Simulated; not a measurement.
C₂H₃FO₃S

Input

```
crystal:
  periodic: [false, false, false]
  atoms:
    - {symbol: C, position_ang: [-0.752114, 2.482642, -1.084697]}
    - {symbol: C, position_ang: [0.645191, 2.039706, -0.630901]}
    - {symbol: F, position_ang: [0.751230, 0.674724, -0.676694]}
    - {symbol: O, position_ang: [-0.950348, 1.192615, 2.089408]}
    - {symbol: O, position_ang: [-1.538160, 2.666038, 0.089048]}
    - {symbol: O, position_ang: [0.799268, 2.505239, 0.669481]}
    - {symbol: S, position_ang: [-0.691611, 2.518079, 1.538401]}
    - {symbol: H, position_ang: [-1.206879, 1.711645, -1.724188]}
    - {symbol: H, position_ang: [-0.698154, 3.437935, -1.631927]}
    - {symbol: H, position_ang: [1.460454, 2.462702, -1.239973]}
basis:
  gaussian:
    orbitals: def2-SVPD
output: {forces: true, orbitals: {seedname: orbitals}}
hamiltonian:
  xc: {name: PBE0}
```

Command:

```sh
dft run input.yaml --threads 2 --pin off --max-ram 4350MiB --events-out events.jsonl --progress --plain --runs-dir runs
```

Geometry: B3LYP/def2-SVP.

Theory: isolated molecule in a Gaussian basis; Kohn-Sham density functional theory, functional PBE0.

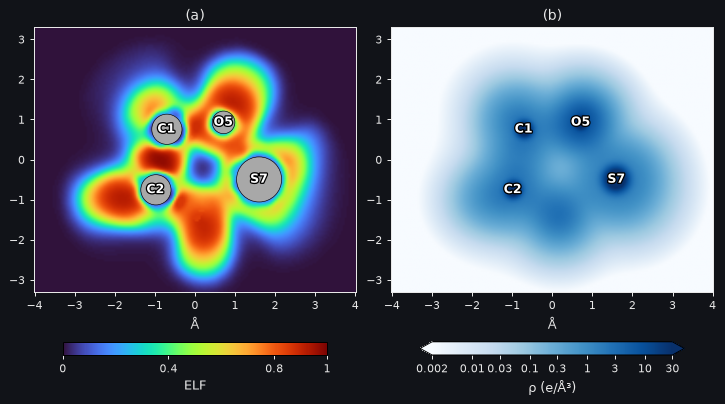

Figure 1. (a) electron localisation function; (b) electron density on the plane of atoms C2, C1 and O5. Grey discs cover the atomic cores in the ELF map.

> What does the map show?

- Atoms in the plane: C, O and S.
- C–C (1.53 Å): ρ at the midpoint is about 1.7 e/Å³; the ELF peaks at about 1 between the atoms; a shared electron pair.
- S–O (1.68 Å): the density is about 1.4 e/Å³ at the midpoint; the ELF peaks at about 0.80 between the atoms, as expected for a shared but strongly polarised pair.
- The ELF also peaks beside O6 and O5, away from the bonds: lone-pair regions.

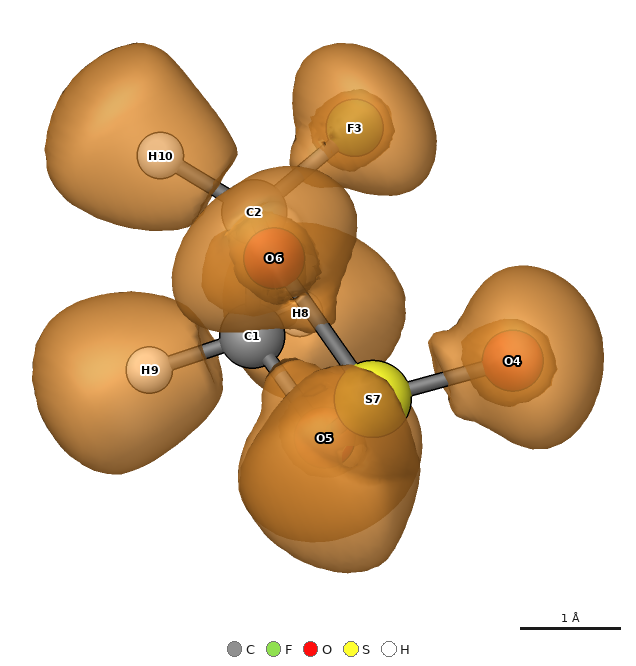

Figure 2. Isosurface of the ELF at 0.75 (orange), seen at an oblique angle. Only the valence region is drawn (cores and ρ < 0.01 e/Å³ removed).

> Describe the localisation domains.

At this value the surface marks out one region between bonded C–C atoms (shared pairs), three regions around hydrogen nuclei, one region on F in which the atom's valence shell and bonds are merged, three regions on O in which the atom's valence shell and bonds are merged and one lobe on S, pointing away from the bonds (lone pairs).


C–F (1.37 Å): the ELF peaks at about 0.85 between the atoms: a shared but strongly polarised pair. C–O (1.39 Å): the ELF peaks at about 0.85 between the atoms, as expected for a polar covalent bond.

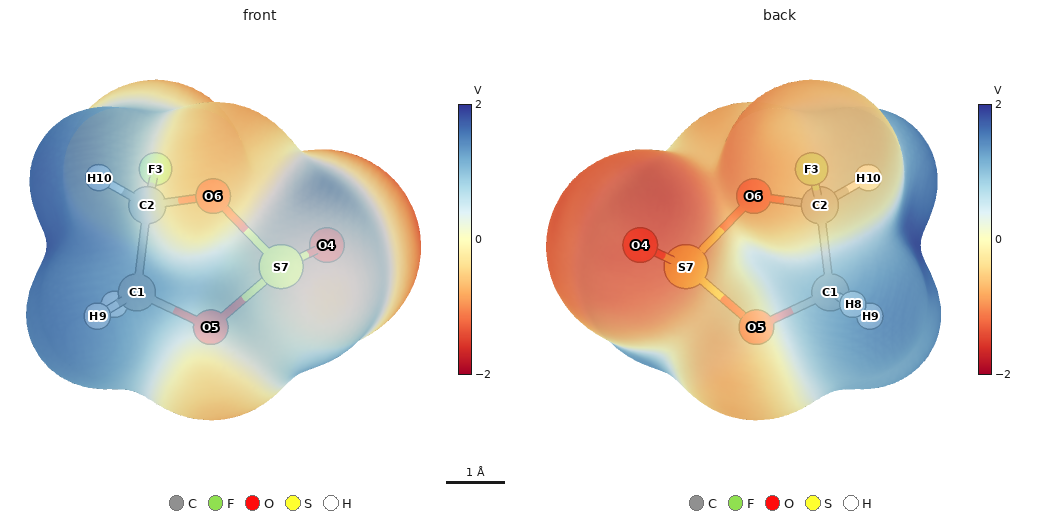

Figure 3. The molecular electrostatic potential painted on the density surface at 0.002 e/bohr³, seen from the front and from behind; red is negative and blue positive.

> Describe the electrostatic potential map.

The most negative region (about −1.4 V) lies over O4, the most positive (about +1.8 V) over C1 and C2. O4 is a likely acceptor of a hydrogen bond.

> How polar is the molecule by this calculation?

Its dipole moment is 3.95 D.

Cost: the run behind this (10 atoms in its input) took 8.4 s of wall time on 2 threads of Arm Neoverse V1. The host was shared, so the time is rough. The program was a development build.
